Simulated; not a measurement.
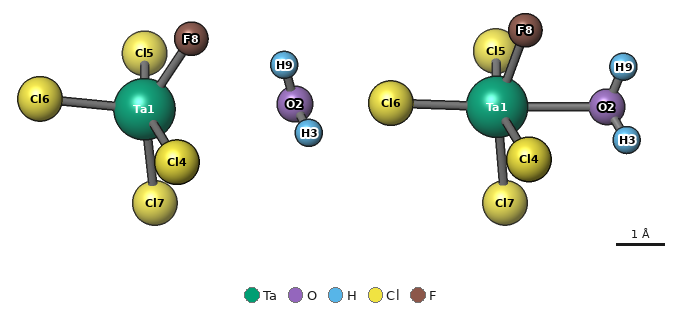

Two geometries of TaH$_{2}$OCl$_{4}$F, drawn at one scale. One is the start of a relaxation, the other its converged end. The picture is a ball-and-stick view, seen from a free direction.

The calculation used an electronic-structure code, RKS PBE-D4/def2-SVP. (no spin polarisation; force threshold 0.03 eV/Å; at most 50 steps)

> Which geometry has the lower energy?

The right one is the relaxed one. The run was meant to prepare an end point of a later path (reaction) calculation, from a guessed geometry; whether the relaxed structure still is that end point isn't judged here. Over 8 geometry steps the energy falls by 52.9 kJ/mol. Largest force component: 0.78 eV/Å at the start, 0.0077 eV/Å at the end. The atom that moves furthest after the best rigid fit is O2 (0.60 Å). Largest moves by element: O 0.60 Å, H 0.50 Å, Ta 0.27 Å, Cl 0.26 Å, F 0.25 Å. Near-neighbour distances that change, for instance: Ta1–O2 3.202 → 2.344 Å, Ta1–H3 3.514 → 2.830 Å, Ta1–H9 3.093 → 2.795 Å, Ta1–Cl7 2.311 → 2.339 Å. New bonds form, among them: Ta1–O2 (3.20 → 2.34 Å). Bond angles that change, for instance: Cl7–Ta1–F8 143.2° → 157.5°, Cl6–Ta1–F8 110.1° → 101.0°, Cl6–Ta1–Cl7 106.8° → 101.5°. The run took 26 s on 4 threads of Arm Neoverse V1, on a shared host, peak memory 0.23 GiB.
